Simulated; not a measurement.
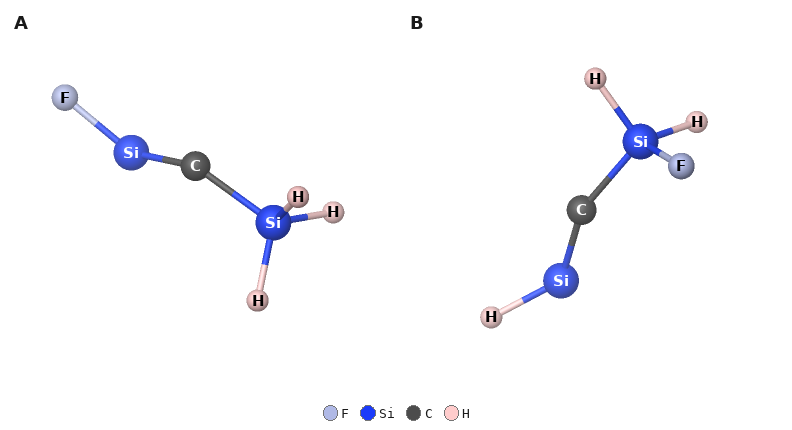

2 stationary structures of one formula. Geometries: PBE-D4/def2-SVP. Electronic energies: PBE-D4/def2-SVP, without zero-point energy. No frequency run is at hand to confirm each as a minimum. Each is one conformer, not always the lowest.

**Rank them by energy, lowest first.**

B is lowest (C1); A lies 57.5 kJ/mol above it.

Of two timed runs behind this (inputs of 7 atoms), the shorter took 5.5 s of wall time and the longer 6 s, on 2 threads of AMD EPYC 9R45. The hosts were shared, so the times are rough. The program was a development build.
